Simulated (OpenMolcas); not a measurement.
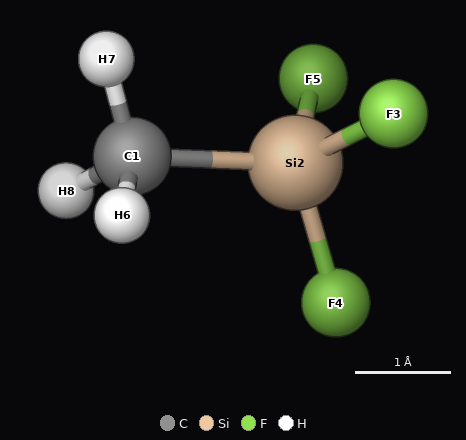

**Figure 1.** The structure as given in the input (ball-and-stick view, seen at a tilt; atoms are numbered from 1 in the order of the input).

## CH3F3Si: single-point calculation (part 1 of 2)

CH3F3Si, multiplicity 3, SMILES C[Si](F)(F)F, computed with CASPT2/ANO-RCC-VDZ, DKH2 (OpenMolcas 26.06).

The geometry is that of the parent species in another charge or spin state. The geometry comes from this level: PBE0-D4/def2-TZVP.

Output
```
--- Start Module: gateway ---

                                              &GATEWAY

                       available to each process: 1.9 GB of memory, 1 thread

++    Symmetry information:
      ---------------------

                    Character Table for C1

                             E
                    a        1  x, y, xy, Rz, z, xz, Ry, yz, Rx, I
--

++    Basis set information:
      ----------------------

      Basis set label: C.ANO-RCC...3S2P.

      Electronic valence basis set:
      ------------------
      Associated Effective Charge   6.000000 au
      Associated Actual Charge      6.000000 au
      Nuclear Model: Point charge

      Shell  nPrim  nBasis  Cartesian Spherical Contaminant
         s      14       3        X
         p       9       2        X

      Basis set label: SI.ANO-RCC...4S3P.

      Electronic valence basis set:
      ------------------
      Associated Effective Charge  14.000000 au
      Associated Actual Charge     14.000000 au
      Nuclear Model: Point charge

      Shell  nPrim  nBasis  Cartesian Spherical Contaminant
         s      17       4        X
         p      12       3        X

      Basis set label: F.ANO-RCC...3S2P.

      Electronic valence basis set:
      ------------------
      Associated Effective Charge   9.000000 au
      Associated Actual Charge      9.000000 au
      Nuclear Model: Point charge

      Shell  nPrim  nBasis  Cartesian Spherical Contaminant
         s      14       3        X
         p       9       2        X

      Basis set label: H.ANO-RCC...2S.

      Electronic valence basis set:
      ------------------
      Associated Effective Charge   1.000000 au
      Associated Actual Charge      1.000000 au
      Nuclear Model: Point charge

      Shell  nPrim  nBasis  Cartesian Spherical Contaminant
         s       8       2        X
--

++    Molecular structure info:
      -------------------------

                    ************************************************
                    **** Cartesian Coordinates / bohr, angstrom ****
                    ************************************************

     Center  Label                x              y              z                     x              y              z
        1      C1              -1.521796      -0.345253       0.990216             -0.805300      -0.182700       0.524000
        2      SI2              1.328100       0.267396      -0.862471              0.702800       0.141500      -0.456400
        3      F3               3.729186      -1.034058       0.338639              1.973400      -0.547200       0.179200
        4      F4               1.076010      -0.761560      -3.651707              0.569400      -0.403000      -1.932400
        5      F5               1.916182       3.186078      -1.054089              1.014000       1.686000      -0.557800
        6      H6              -1.893884      -2.371984       1.095096             -1.002200      -1.255200       0.579500
        7      H7              -1.304478       0.377756       2.910367             -0.690300       0.199900       1.540100
        8      H8              -3.155465       0.573910       0.128312             -1.669800       0.303700       0.067900

                    ***************************************
                    *    InterNuclear Distances / bohr    *
                    ***************************************

               1 C1            2 SI2           3 F3            4 F4            5 F5            6 H6
    1 C1       0.000000
    2 SI2      3.453939        0.000000
    3 F3       5.335899        2.983565        0.000000
    4 F4       5.335669        2.983645        4.799631        0.000000
    5 F5       5.335652        2.983499        4.799607        4.799724        0.000000
    6 H6       2.063271        4.602127        5.829338        5.826309        7.073023        0.000000
    7 H7       2.063237        4.601842        5.826214        7.072876        5.828914        3.347190
    8 H8       2.063156        4.601951        7.073062        5.829014        5.826071        3.347320

               7 H7            8 H8
    7 H7       0.000000
    8 H8       3.347306        0.000000

                    *******************************************
                    *    InterNuclear Distances / angstrom    *
                    *******************************************

               1 C1            2 SI2           3 F3            4 F4            5 F5            6 H6
    1 C1       0.000000
    2 SI2      1.827746        0.000000
    3 F3       2.823636        1.578835        0.000000
    4 F4       2.823514        1.578877        2.539855        0.000000
    5 F5       2.823506        1.578799        2.539842        2.539905        0.000000
    6 H6       1.091836        2.435341        3.084753        3.083150        3.742883        0.000000
    7 H7       1.091818        2.435190        3.083100        3.742805        3.084529        1.771257
    8 H8       1.091775        2.435247        3.742903        3.084581        3.083024        1.771325

               7 H7            8 H8
    7 H7       0.000000
    8 H8       1.771318        0.000000

                    **************************************
                    *    Valence Bond Angles / degree    *
                    **************************************
                          Atom centers                 Phi
                      6 H6       1 C1       7 H7       108.42
                      6 H6       1 C1       8 H8       108.42
                      7 H7       1 C1       8 H8       108.43
                      3 F3       2 SI2      4 F4       107.09
                      3 F3       2 SI2      5 F5       107.10
                      4 F4       2 SI2      5 F5       107.10
--

            Nuclear Potential Energy            263.83440347 au

--- Stop Module: gateway /rc=_RC_ALL_IS_WELL_ ---

--- Start Module: seward ---

                                              &SEWARD

                       available to each process: 1.9 GB of memory, 1 thread

               SEWARD will generate:
                  Multipole Moment integrals up to order  2
                  Kinetic Energy integrals
                  Nuclear Attraction integrals (point charge)
                  One-Electron Hamiltonian integrals
                  Velocity integrals
                  Relativistic Douglas-Kroll-Hess integrals:
                    - Parametrization         : EXP
                    - DKH order of Hamiltonian: 2
                    - DKH order of Properties : 0
                         - multipole moment operators
                         - electric potential operators
                         - contact operators
                  Orbital angular momentum around (  1.4019   0.2832  -0.9105 )
                  Velocity quadrupole around (  1.4019   0.2832  -0.9105 )
                  Atomic mean-field integrals
                  RI decomposed two-electron repulsion integrals stored Cholesky style
                   - acCD auxiliary basis
                   - CD Threshold:   1.00E-04

                   Integrals are discarded if absolute value <: 1.00E-14
                   Integral cutoff threshold is set to       <: 1.00E-16

            Nuclear Potential Energy            263.83440347 au

      Basis set specifications :
      Symmetry species         a
      Basis functions           55

--- Stop Module: seward /rc=_RC_ALL_IS_WELL_ ---

--- Start Module: rasscf ---

                                              &RASSCF

                       available to each process: 1.9 GB of memory, 1 thread

      Header of the ONEINT file:
      --------------------------

      OrdInt status: non-squared

      Cartesian coordinates in angstrom:
      -----------------------------------------------------
      No.  Label        X            Y            Z
      -----------------------------------------------------
       1   C1        -0.80530000  -0.18270000   0.52400000
       2   SI2        0.70280000   0.14150000  -0.45640000
       3   F3         1.97340000  -0.54720000   0.17920000
       4   F4         0.56940000  -0.40300000  -1.93240000
       5   F5         1.01400000   1.68600000  -0.55780000
       6   H6        -1.00220000  -1.25520000   0.57950000
       7   H7        -0.69030000   0.19990000   1.54010000
       8   H8        -1.66980000   0.30370000   0.06790000
      -----------------------------------------------------
      Nuclear repulsion energy =  263.83440347

++    Wave function specifications:
      -----------------------------

      Number of closed shell electrons          48
      Number of electrons in active shells       2
      Max number of holes in RAS1 space          0
      Max nr of electrons in RAS3 space          0
      Number of inactive orbitals               24
      Number of active orbitals                  2
      Number of secondary orbitals              29
      Spin quantum number                      1.0
      State symmetry                             1
--

++    Orbital specifications:
      -----------------------

      Symmetry species                           1
                                                 a
      Frozen orbitals                            0
      Inactive orbitals                         24
      Active orbitals                            2
      RAS1 orbitals                              0
      RAS2 orbitals                              2
      RAS3 orbitals                              0
      Secondary orbitals                        29
      Deleted orbitals                           0
      Number of basis functions                 55
--

++    CI expansion specifications:
      ----------------------------

      Number of CSFs                             1
      Number of determinants                     1
      Number of root(s) required                 1
      Root chosen for geometry opt.              1
      CI root used                               1

      highest root included in the CI            1
      max. size of the explicit Hamiltonian      1
--

++    Optimization specifications:
      ----------------------------

      RASSCF algorithm: LK RI/DF
      Maximum number of macro iterations       200
      Maximum number of SX iterations          100
      Threshold for RASSCF energy            1.000E-08
      Threshold for max MO rotation          1.000E-01
      Threshold for max BLB element          1.000E-04
      Level shift parameter                  5.000E-01
      Make Quasi-Newton update
--

      The MO-coefficients are taken from the file:
      step2.RasOrb
      Title: RASSCF average (pseudo-natural) orbitals

      Total molecular charge    0.00

      ************************************************************************************************************************
      *                                            Wave function control section                                             *
      ************************************************************************************************************************

                                         RASSCF iterations: Energy and convergence statistics
                                         ----------------------------------------------------
```

The OpenMolcas run behind this (8 atoms in its input) took 3.3 s on one thread of Intel Xeon 6975P-C (Granite Rapids). Command: `pymolcas step4.inp > step4.log`. The host was shared with other jobs.
